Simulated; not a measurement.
# Mn2S3: one candidate structure, part 2 of 4

Aim: relax Mn2S3 from this start, A-type sesquioxide type (P-3m1, No. 164), and see where it ends.

DFT PBE, scalar-relativistic, plane waves, PAW. Earlier steps stand in the parts before.

## (3) The relaxation

Input file input.yaml:

```yaml
crystal:
  lattice:
    - [4.0463894493, 0.0, 0.0]
    - [-2.0231947246, 3.5042760567, 0.0]
    - [0.0, 0.0, 6.2955247016]
  atoms:
    - { symbol: Mn, position: [0.3333333333, 0.6666666667, 0.245], spin: 4.14 }
    - { symbol: Mn, position: [0.6666666667, 0.3333333333, 0.755], spin: 4.14 }
    - { symbol: S, position: [0.0, 0.0, 0.0], spin: -0.14 }
    - { symbol: S, position: [0.3333333333, 0.6666666667, 0.645] }
    - { symbol: S, position: [0.6666666667, 0.3333333333, 0.355] }
basis:
  ecutwfc: 420
kpoints:
  mp_grid: { grid: [12, 12, 6] }
hamiltonian:
  xc: pbe
scf:
  occupations: { method: gaussian, width: 0.1 }
output:
  forces: true
  stress: true
  eigenvalues: true
  populations: true
magnetization:
  spin_polarized: true
relax:
  adjacent_minimum: "off"
  f_tol: 0.01
  max_steps: 80
  cell: { stress_tol: 0.05 }
```

Launch:

```bash
$ dft run input.yaml --threads 1 --pin off --max-ram 2560MiB --backend cpu --events-out ev --progress --plain --runs-dir out
```

The program printed:

```text
Warning: RAYON_NUM_THREADS=1 ignored (pool sized by the plan → 1); use --threads N
Engine: dft, aarch64-unknown-linux-gnu
Pseudopotentials: kind: paw
Pseudopotential: Mn, paw, valence charge 15, recommended cutoff 420 eV (normal), Mn.paw
Pseudopotential: S, paw, valence charge 6, recommended cutoff 420 eV (normal), S.paw
Functional definition: PBE
  parameter kappa = 0.804
  parameter beta = 0.06672455060314922
  exchange = pbe_x(kappa = kappa, mu = beta*pi^2/3)
  correlation = pbe_c(beta = beta)
Crystal: 5 atoms, lattice volume = 89.268 Å³
Basis set: ecut = 420 eV, 1773 PW (Γ), exchange–correlation on 60×60×90 points (8 copies of the dense FFT grid, shifted against one another)
Bands: 34, of which v1, the nominal top of the filled ones, is band 24 counted from 1 (23 counted from 0)
Symmetry: 12 space group operations
Space group: P-3m1 (ITA 164), of the structure as read, at distance tolerance 4.5e-5 Å
Magnetic group: BNS 164.85 (UNI 1315), of the structure as read, at distance tolerance 4.5e-5 Å
k-points: 100 of 864
Non-local potential: Mn, projectors of the file, l = 0: 3, l = 1: 2, l = 2: 3, l = 3: 1
Non-local potential: S, projectors of the file, l = 0: 2, l = 1: 2, l = 2: 2
PAW form: soft (Blöchl's): semilocal exchange-correlation on the pseudo side does not see the compensation charge
PAW one-centre angular grid: Mn, 590 points (default); XC on 64 Gauss nodes
PAW one-centre angular grid: S, 110 points (default); XC on 64 Gauss nodes
Initial density: superposition of atomic densities (chi_scale 0.1, normalization cell, long waves kept (reshape's long-wave potential 0.03 eV rms))
Starting moments: Σ|m| = 8.42 μB on 3 of 5 sites
Initial wavefunctions: pseudopotential atomic-orbital guess
Functional: x = pbe(κ = 0.804, μ = 0.2195149727645171), c = pbe(β = 0.06672455060314922)
SCF iter   1: F=—  HF=-10504.625699 eV  |F-HF|=—  |Δ(HF+E_count)|=         —  Δρ=6.19e-2 (↑6.19e-2 ↓3.33e-2)  dr2=7.87e0  dr2_m=2.64e-1  M=7.852 μB ∫|m|=8.509 μB  β_m=0.30  ethr=3.10e-3  ⟨swp⟩=5.8  Hψ=25728  notcnv=0
Mixer restart at iter 1: flushing history
preconditioner: auto → Kerker (q_TF=auto, 2.460 Å⁻¹)  [metal: Δε(μ)=0.003 eV  Ē_g=7.922 eV  σ=0.100 eV  W_gap=0.02  n_scr=22 (ndim 8)  ℏωp=22.2 eV  f_vac=0.000  D(μ)=3.11/eV (n_scr^D=22)]
spin=Collinear: Kerker preconditioning applied to the charge; magnetization (m = ρ↑ − ρ↓) channel mixes plain (no charge-response kernel on spin).
SCF iter   2: F=—  HF=-10504.839891 eV  |F-HF|=—  |Δ(HF+E_count)|=   2.14e-1  Δρ=2.39e-2 (↑2.39e-2 ↓1.72e-2)  dr2=1.79e0  dr2_m=5.05e-2  M=7.930 μB ∫|m|=8.528 μB  β_m=0.39  ethr=3.10e-3  ⟨swp⟩=2.7  Hψ=14461  notcnv=0  defer=459
SCF iter   3: F=—  HF=-10504.971536 eV  |F-HF|=—  |Δ(HF+E_count)|=   1.32e-1  Δρ=9.12e-3 (↑7.56e-3 ↓9.12e-3)  dr2=3.36e-1  dr2_m=6.10e-3  M=7.972 μB ∫|m|=8.534 μB  β_m=0.63  ethr=3.10e-3  ⟨swp⟩=2.3  Hψ=10082  notcnv=0  defer=453
SCF iter   4: F=—  HF=-10504.974908 eV  |F-HF|=—  |Δ(HF+E_count)|=   3.37e-3  Δρ=5.60e-3 (↑5.60e-3 ↓3.93e-3)  dr2=8.19e-2  dr2_m=1.02e-3  M=7.998 μB ∫|m|=8.580 μB  β_m=0.81  ethr=6.99e-4  ⟨swp⟩=2.6  Hψ=11941  notcnv=0  defer=443
SCF iter   5: F=—  HF=-10505.007180 eV  |F-HF|=—  |Δ(HF+E_count)|=         —  Δρ=1.55e-3 (↑1.55e-3 ↓1.47e-3)  dr2=1.37e-2  dr2_m=8.68e-4  M=7.999 μB ∫|m|=8.644 μB  β_m=0.81  ethr=1.71e-4  ⟨swp⟩=2.3  Hψ=11562  notcnv=0  defer=429
Mixer restart at iter 5: flushing history
SCF iter   6: F=—  HF=-10505.006659 eV  |F-HF|=—  |Δ(HF+E_count)|=   5.20e-4  Δρ=7.89e-4 (↑6.90e-4 ↓7.89e-4)  dr2=5.89e-3  dr2_m=1.64e-5  M=7.999 μB ∫|m|=8.647 μB  β_m=0.91  ethr=2.86e-5  ⟨swp⟩=1.0  Hψ=6955  notcnv=0  defer=429
SCF iter   7: F=—  HF=-10505.008013 eV  |F-HF|=—  |Δ(HF+E_count)|=   1.35e-3  Δρ=1.11e-3 (↑1.11e-3 ↓4.34e-4)  dr2=2.32e-3  dr2_m=1.20e-4  M=7.999 μB ∫|m|=8.653 μB  β_m=0.77  ethr=1.23e-5  ⟨swp⟩=2.4  Hψ=10877  notcnv=0  defer=429
SCF iter   8: F=—  HF=-10505.008112 eV  |F-HF|=—  |Δ(HF+E_count)|=   9.89e-5  Δρ=4.28e-4 (↑4.28e-4 ↓2.20e-4)  dr2=4.19e-4  dr2_m=3.83e-5  M=7.999 μB ∫|m|=8.649 μB  β_m=0.88  ethr=4.83e-6  ⟨swp⟩=2.5  Hψ=11277  notcnv=0  defer=429
SCF iter   9: F=—  HF=-10505.008272 eV  |F-HF|=—  |Δ(HF+E_count)|=   1.60e-4  Δρ=9.85e-5 (↑9.85e-5 ↓9.70e-5)  dr2=5.91e-5  dr2_m=1.85e-7  M=7.999 μB ∫|m|=8.649 μB  β_m=0.94  ethr=8.73e-7  ⟨swp⟩=2.0  Hψ=9896  notcnv=0  defer=428
SCF iter  10: F=—  HF=-10505.008367 eV  |F-HF|=—  |Δ(HF+E_count)|=   9.47e-5  Δρ=5.26e-5 (↑5.26e-5 ↓3.43e-5)  dr2=1.41e-5  dr2_m=1.75e-7  M=7.999 μB ∫|m|=8.649 μB  β_m=0.97  ethr=1.23e-7  ⟨swp⟩=2.0  Hψ=9866  notcnv=0  defer=428
SCF iter  11: F=—  HF=-10505.008375 eV  |F-HF|=—  |Δ(HF+E_count)|=   8.18e-6  Δρ=1.97e-5 (↑1.97e-5 ↓1.19e-5)  dr2=2.31e-6  dr2_m=3.31e-8  M=7.999 μB ∫|m|=8.649 μB  β_m=0.99  ethr=2.94e-8  ⟨swp⟩=2.0  Hψ=9677  notcnv=0  defer=428
SCF iter  12: F=—  HF=-10505.008375 eV  |F-HF|=—  |Δ(HF+E_count)|=   2.41e-8  Δρ=1.07e-5 (↑1.07e-5 ↓1.00e-5)  dr2=4.11e-7  dr2_m=1.65e-9  M=7.999 μB ∫|m|=8.649 μB  β_m=0.99  ethr=4.80e-9  ⟨swp⟩=2.0  Hψ=9606  notcnv=0  defer=428
SCF iter  13: F=—  HF=-10505.008375 eV  |F-HF|=—  |Δ(HF+E_count)|=   1.03e-7  Δρ=3.03e-6 (↑3.03e-6 ↓2.78e-6)  dr2=4.72e-8  dr2_m=6.65e-10  M=7.999 μB ∫|m|=8.649 μB  β_m=1.00  ethr=8.56e-10  ⟨swp⟩=2.2  Hψ=9387  notcnv=0  defer=428
SCF iter  14: F=-10505.008375 eV  HF=-10505.008375 eV  |F-HF|=4.89e-8  |Δ(HF+E_count)|=   1.67e-8  Δρ=3.82e-6 (↑3.82e-6 ↓3.76e-6)  dr2=5.32e-8  dr2_m=1.09e-10  M=7.999 μB ∫|m|=8.649 μB  ethr=9.83e-11  ⟨swp⟩=6.4  Hψ=26646  notcnv=0
SCF 1 converged in 14 iterations: F = -10505.008375 eV  dr2 = 5.32e-8
relax step   1: F+E_penalty+E_count = -10505.00837525 eV  Δ(F+E_penalty+E_count) = +0.000e0 eV  max|allowed force component| = 2.321e-1 eV/Å  Δτ_max = 0.0000 Å  P = -1.036 GPa  Ω = 89.268 Å³  (14 SCF iters, dr2 threshold 1.00e-7 eV, accepted)
[... from here on, the SCF cycles and remarks between the steps are left out ...]
relax step   2: F+E_penalty+E_count = -10505.05430599 eV  Δ(F+E_penalty+E_count) = -4.593e-2 eV  max|allowed force component| = 2.759e-1 eV/Å  Δτ_max = 0.0176 Å  P = -0.595 GPa  Ω = 89.017 Å³  energy of the carried Pulay correction = +4.734e-5 eV  (8 SCF iters, dr2 threshold 5.00e-7 eV, accepted)
relax step   3: F+E_penalty+E_count = -10505.26464312 eV  Δ(F+E_penalty+E_count) = -2.103e-1 eV  max|allowed force component| = 5.711e-1 eV/Å  Δτ_max = 0.1368 Å  P = +3.536 GPa  Ω = 84.243 Å³  energy of the carried Pulay correction = +9.742e-4 eV  (11 SCF iters, dr2 threshold 5.00e-7 eV, accepted)
relax step   4: F+E_penalty+E_count = -10505.56926264 eV  Δ(F+E_penalty+E_count) = -3.046e-1 eV  max|allowed force component| = 3.359e-1 eV/Å  Δτ_max = 0.0971 Å  P = +0.411 GPa  Ω = 87.220 Å³  energy of the carried Pulay correction = +3.904e-4 eV  (13 SCF iters, dr2 threshold 5.00e-7 eV, accepted)
relax step   5: F+E_penalty+E_count = -10505.83420482 eV  Δ(F+E_penalty+E_count) = -2.649e-1 eV  max|allowed force component| = 2.577e-1 eV/Å  Δτ_max = 0.0637 Å  P = -0.962 GPa  Ω = 88.253 Å³  energy of the carried Pulay correction = +1.924e-4 eV  (12 SCF iters, dr2 threshold 5.00e-7 eV, accepted)
relax step   6: F+E_penalty+E_count = -10506.04206021 eV  Δ(F+E_penalty+E_count) = -2.079e-1 eV  max|allowed force component| = 3.457e-1 eV/Å  Δτ_max = 0.0335 Å  P = -1.307 GPa  Ω = 87.848 Å³  energy of the carried Pulay correction = +2.697e-4 eV  (12 SCF iters, dr2 threshold 5.00e-7 eV, accepted)
relax step   7: F+E_penalty+E_count = -10506.16227070 eV  Δ(F+E_penalty+E_count) = -1.202e-1 eV  max|allowed force component| = 1.154e-1 eV/Å  Δτ_max = 0.0197 Å  P = -0.072 GPa  Ω = 86.040 Å³  energy of the carried Pulay correction = +6.194e-4 eV  (9 SCF iters, dr2 threshold 5.00e-7 eV, accepted)
relax step   8: F+E_penalty+E_count = -10506.16704323 eV  Δ(F+E_penalty+E_count) = -4.773e-3 eV  max|allowed force component| = 3.879e-2 eV/Å  Δτ_max = 0.0185 Å  P = -0.014 GPa  Ω = 86.205 Å³  energy of the carried Pulay correction = +5.871e-4 eV  (7 SCF iters, dr2 threshold 5.00e-7 eV, accepted)
relax step   9: F+E_penalty+E_count = -10506.16716929 eV  Δ(F+E_penalty+E_count) = -1.261e-4 eV  max|allowed force component| = 2.439e-2 eV/Å  Δτ_max = 0.0056 Å  P = +0.205 GPa  Ω = 86.243 Å³  energy of the carried Pulay correction = +5.797e-4 eV  (6 SCF iters, dr2 threshold 9.40e-8 eV, accepted)
relax step  10: F+E_penalty+E_count = -10506.16729728 eV  Δ(F+E_penalty+E_count) = -1.280e-4 eV  max|allowed force component| = 5.279e-3 eV/Å  Δτ_max = 0.0017 Å  P = +0.006 GPa  Ω = 86.409 Å³  energy of the carried Pulay correction = +5.475e-4 eV  (7 SCF iters, dr2 threshold 1.93e-7 eV, accepted)
relax step  11: F+E_penalty+E_count = -10506.28821514 eV  Δ(F+E_penalty+E_count) = -1.209e-1 eV  max|allowed force component| = 8.785e-3 eV/Å  Δτ_max = 0.0000 Å  P = +1.656 GPa  Ω = 86.409 Å³  stress off target by 4.78e0 GPa  SCF on the basis re-selected at this cell (its energy is not comparable with the rows above)  (12 SCF iters)
relax step  12: F+E_penalty+E_count = -10506.34905556 eV  Δ(F+E_penalty+E_count) = -6.084e-2 eV  max|allowed force component| = 5.711e-2 eV/Å  Δτ_max = 0.0204 Å  P = +0.838 GPa  Ω = 88.045 Å³  energy of the carried Pulay correction = -2.946e-4 eV  (8 SCF iters, dr2 threshold 5.00e-7 eV, accepted)
relax step  13: F+E_penalty+E_count = -10506.39182385 eV  Δ(F+E_penalty+E_count) = -4.277e-2 eV  max|allowed force component| = 1.538e-2 eV/Å  Δτ_max = 0.0524 Å  P = +0.498 GPa  Ω = 90.420 Å³  energy of the carried Pulay correction = -7.132e-4 eV  (8 SCF iters, dr2 threshold 5.00e-7 eV, accepted)
relax step  14: F+E_penalty+E_count = -10506.40469730 eV  Δ(F+E_penalty+E_count) = -1.287e-2 eV  max|allowed force component| = 6.485e-2 eV/Å  Δτ_max = 0.0530 Å  P = -0.312 GPa  Ω = 93.782 Å³  energy of the carried Pulay correction = -1.290e-3 eV  (10 SCF iters, dr2 threshold 5.00e-7 eV, accepted)
relax step  15: F+E_penalty+E_count = -10506.40659210 eV  Δ(F+E_penalty+E_count) = -1.895e-3 eV  max|allowed force component| = 1.303e-2 eV/Å  Δτ_max = 0.0288 Å  P = -0.056 GPa  Ω = 94.764 Å³  energy of the carried Pulay correction = -1.454e-3 eV  (9 SCF iters, dr2 threshold 5.00e-7 eV, accepted)
relax step  16: F+E_penalty+E_count = -10506.40697842 eV  Δ(F+E_penalty+E_count) = -3.863e-4 eV  max|allowed force component| = 7.937e-3 eV/Å  Δτ_max = 0.0018 Å  P = -0.018 GPa  Ω = 94.635 Å³  energy of the carried Pulay correction = -1.431e-3 eV  (8 SCF iters, dr2 threshold 6.97e-8 eV, accepted)
relax step  17: F+E_penalty+E_count = -10506.41287817 eV  Δ(F+E_penalty+E_count) = -5.900e-3 eV  max|allowed force component| = 8.189e-3 eV/Å  Δτ_max = 0.0000 Å  P = +0.092 GPa  Ω = 94.635 Å³  stress off target by 3.35e-1 GPa  SCF on the basis re-selected at this cell (its energy is not comparable with the rows above)  (11 SCF iters)
relax step  18: F+E_penalty+E_count = -10506.41433755 eV  Δ(F+E_penalty+E_count) = -1.459e-3 eV  max|allowed force component| = 1.070e-2 eV/Å  Δτ_max = 0.0187 Å  P = +0.035 GPa  Ω = 95.688 Å³  energy of the carried Pulay correction = -1.873e-4 eV  (8 SCF iters, dr2 threshold 2.80e-7 eV, accepted)
relax step  19: F+E_penalty+E_count = -10506.41504912 eV  Δ(F+E_penalty+E_count) = -7.116e-4 eV  max|allowed force component| = 1.547e-2 eV/Å  Δτ_max = 0.0316 Å  P = +0.061 GPa  Ω = 97.119 Å³  energy of the carried Pulay correction = -4.763e-4 eV  (10 SCF iters, dr2 threshold 3.68e-8 eV, accepted)
relax step  20: F+E_penalty+E_count = -10506.41508593 eV  Δ(F+E_penalty+E_count) = -3.682e-5 eV  max|allowed force component| = 1.453e-4 eV/Å  Δτ_max = 0.0069 Å  P = +0.009 GPa  Ω = 97.623 Å³  energy of the carried Pulay correction = -5.886e-4 eV  (9 SCF iters, dr2 threshold 3.69e-8 eV, accepted)
relax step  21: F+E_penalty+E_count = -10506.41503167 eV  Δ(F+E_penalty+E_count) = +5.426e-5 eV  max|allowed force component| = 5.323e-4 eV/Å  Δτ_max = 0.0065 Å  P = -0.001 GPa  Ω = 97.975 Å³  energy of the carried Pulay correction = -6.704e-4 eV  (10 SCF iters, accepted)
relax step  22: F+E_penalty+E_count = -10506.41562890 eV  Δ(F+E_penalty+E_count) = -5.972e-4 eV  max|allowed force component| = 4.663e-4 eV/Å  Δτ_max = 0.0000 Å  P = -0.010 GPa  Ω = 97.975 Å³  stress off target by 1.37e-2 GPa  SCF on the basis re-selected at this cell (its energy is not comparable with the rows above)  (9 SCF iters)
basis re-selected at this cell: Δ(F+E_penalty+E_count) = -5.972e-4 eV, ΔP = -0.009 GPa vs the last step (what re-selecting the basis moved, of the pressure what is left beyond the Pulay correction that the steps carried, after the strain that the cell walked since its last selection, with what the two solves' SCF thresholds leave and, on support functions, any second-order correction that the steps lacked; it is no measure of the basis error at this ecutwfc). This SCF's stress stands 1.37e-2 GPa from its target on what of the cell is left free (relax.cell.stress_tol is 5.00e-2 GPa) and its largest allowed force component is 4.66e-4 eV/Å (relax.f_tol is 1.00e-2 eV/Å): within both
SCF converged after 9 iterations
Magnetization: 7.8366 μB (27.9183 up, 20.0817 down)
Absolute magnetization: 8.0403 μB (∫|ρ↑−ρ↓|, with the PAW one-centre terms)
Spin contamination: 0.2064 ħ² per cell (⟨S²⟩ above its minimum at these occupations)
Per-site moments (μB) at R_I (Å): [(3.5026359815011983, 0.967980182425448), (3.5026359815011974, 0.9679801824254483), (0.018911160125133795, 1.0548576253918474), (-0.0054213589637794, 0.9679801824254483), (-0.005421358963779697, 0.967980182425448)]
Free energy (F): -10506.415629 eV
Harris-Foulkes:  -10506.415629 eV  (|F-HF|=0.00e0)
Internal energy: -10506.402311 eV  (E = F + TS)
E sigma→0 (E₀):  -10506.408970 eV
Entropy (-TS):   -0.013318 eV (-2.664 meV/atom)
Fermi energy:    7.805179 eV
--- Per-component energies (eV) ---
  E_band       = -696.784231
  E_kinetic    = 919.568378
  E_local      = -7347.980093  (includes V_loc(G=0)·N_el)
  E_nonlocal   = 579.056531
  E_hartree    = 3160.047794
  E_xc         = -515.178350
  E_vxc        = -548.587412  (∫ρ·V_xc dr)
  E_paw        = -4406.160718  (= ΣΔE_a)
  E_vpaw       = -618.937025  (= ΣTr[D̂ρ^β])
  E_aug_tail   = -0.000014  (compensation charges beyond the density's cutoff)
  E_ewald      = -2895.755839
  E_smearing   = -0.013318  (= −TS)
  E_closure    = -0.000000  (closes the sum)
  Σ components = -10506.415629   (vs F -10506.415629, Δ=0.00e0)
--- Forces (eV/Å), atoms counted from 1 ---
  atom   1  Mn     0.00000000     0.00000000    -0.00046632
  atom   2  Mn    -0.00000000    -0.00000000     0.00046632
  atom   3  S      0.00000000    -0.00000000     0.00000000
  atom   4  S     -0.00000000    -0.00000000     0.00007925
  atom   5  S      0.00000000     0.00000000    -0.00007925
  max |Σ_I F_I| component: 9.25e-18 eV/Å
--- Stress (GPa, compression-positive) ---
       -0.013668      -0.000000      -0.000000
       -0.000000      -0.013668       0.000000
       -0.000000       0.000000      -0.002329
  P = ⅓ Tr σ = -0.0099 GPa (-0.099 kbar)
--- Band table (eV; the first three rows and the last of 200) ---
  k-point 0 ↑: bands = ["-74.1235", "-74.1233", "-42.8612", "-42.8575", "-42.8464", "-42.8464", "-42.8460", "-42.8460", "-7.0321", "-5.7218", "-5.2025", "1.5480", "3.0268", "3.0268", "3.0419", "3.5511", "3.5511", "4.5603", "4.5603", "4.7379", "4.7379", "5.0042", "5.8022", "6.6059", "6.6059", "6.9659", "8.4245", "8.4245", "9.0440", "9.0440", "11.8979", "12.6292", "13.8097", "14.8282"]
[... 3 lines left out ...]
--- Relaxed structure (19 steps of the walk, 19 accepted, 3 SCFs on fresh bases) ---
  F+E_penalty+E_count = -10506.41562890 eV   max|allowed force component| = 4.663e-4 eV/Å   (the final SCF, on the basis selected at the relaxed cell)
  cell:  # Å, volume = 97.9754 Å³
    - [3.481443297672523, -2.483717329107805e-11, 5.1366403171390504e-17]
    - [-1.7407216488147519, 3.0150183376318926, -2.5683201585377877e-17]
    - [7.991777955375391e-17, 2.5532697546090176e-32, 9.333995238944976]
  atoms:
    - { symbol: Mn, position: [0.33333333333333326, 0.6666666666666666, 0.16937129776422385] }
    - { symbol: Mn, position: [0.6666666666666664, 0.33333333333333337, 0.8306287022357761] }
    - { symbol: S, position: [-1.1639978984519169e-34, -1.4633304511509328e-34, -1.2679544395871878e-18] }
    - { symbol: S, position: [0.3333333333333333, 0.6666666666666666, 0.7008901670992417] }
    - { symbol: S, position: [0.6666666666666664, 0.33333333333333337, 0.2991098329007582] }
--- Löwdin populations: 5 sites ---
  site symbol       q [e]    m [muB]
     0     Mn     14.0448     3.8072
     1     Mn     14.0448     3.8072
     2      S      6.6312     0.0213
     3      S      6.4608     0.0532
     4      S      6.4608     0.0532
  spilling = 0.007451 (of n_electrons = 48.000000)
```

It took 14 min on 1 thread of Arm Neoverse V2, shared host; peak memory 0.7 GiB.

Step by step:

```csv
step,energy from step 1 (eV/cell),largest force component (eV/Å),pressure (GPa),volume (Å³)
1,0.0000,0.2321,-1.04,89.27
2,-0.0459,0.2759,-0.59,89.02
3,-0.2563,0.5711,3.54,84.24
4,-0.5609,0.3359,0.41,87.22
5,-0.8258,0.2577,-0.96,88.25
6,-1.0337,0.3457,-1.31,87.85
7,-1.1539,0.1154,-0.07,86.04
8,-1.1587,0.0388,-0.01,86.21
9,-1.1588,0.0244,0.20,86.24
10,-1.1589,0.0053,0.01,86.41
11,-1.2798,0.0088,1.66,86.41
12,-1.3407,0.0571,0.84,88.04
13,-1.3834,0.0154,0.50,90.42
14,-1.3963,0.0648,-0.31,93.78
15,-1.3982,0.0130,-0.06,94.76
16,-1.3986,0.0079,-0.02,94.63
17,-1.4045,0.0082,0.09,94.63
18,-1.4060,0.0107,0.03,95.69
19,-1.4067,0.0155,0.06,97.12
20,-1.4067,0.0001,0.01,97.62
21,-1.4067,0.0005,0.00,97.98
22,-1.4073,0.0005,-0.01,97.98
```

Step 1 is the start. Steps 11, 17, 22 each repeat the geometry before them on a plane-wave basis chosen anew, so the energy can jump there without any move.

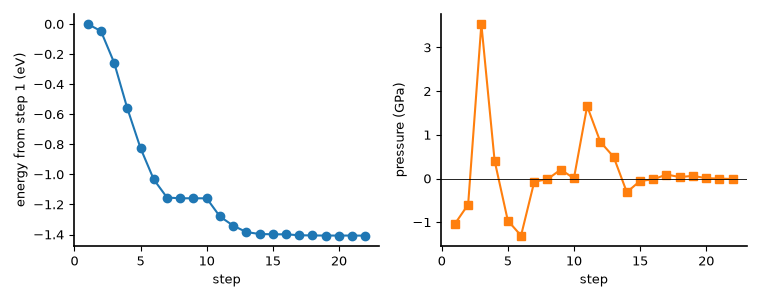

Energy and pressure along the relaxation.

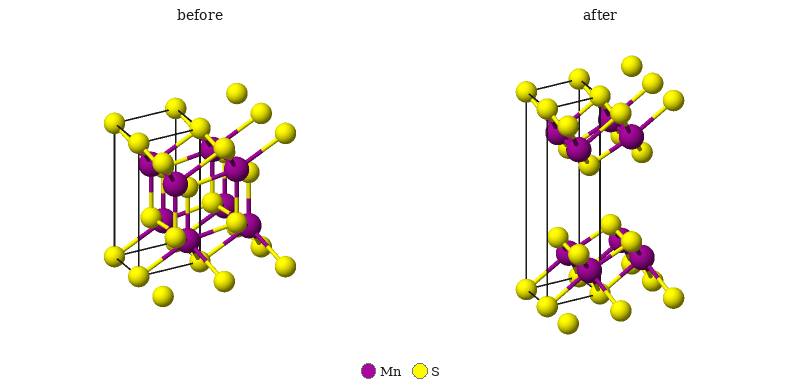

The structure before (left) and after (right) the relaxation, drawn at the same scale.

|  | before | after | change |
| --- | --- | --- | --- |
| a (Å) | 4.046 | 3.481 | -14.0 % |
| b (Å) | 4.046 | 3.481 | -14.0 % |
| c (Å) | 6.296 | 9.334 | +48.3 % |
| volume (Å³/atom) | 17.85 | 19.60 | +9.8 % |
| shortest distance (Å) | 2.437 | 2.347 | -3.7 % |
| space group (0.01 Å) | P-3m1 | P-3m1 | same |

The end holds layers, chains or molecules that no bond joins, and this functional has no dispersion term, so the space between them comes out too large.

Forces and stress were held to the start's 12 operations: a distortion of lower symmetry was not tested.

By site:

| atom | moment in the atom's sphere (μB) | Löwdin electrons |
| --- | --- | --- |
| Mn1 | 3.50 | 14.04 |
| Mn2 | 3.50 | 14.04 |
| S3 | 0.02 | 6.63 |
| S4 | -0.01 | 6.46 |
| S5 | -0.01 | 6.46 |

The Löwdin counts miss 0.36 of the 48 electrons, which the atomic orbitals do not span, so they are no charges.

(Part 2 of 4 ends here.)
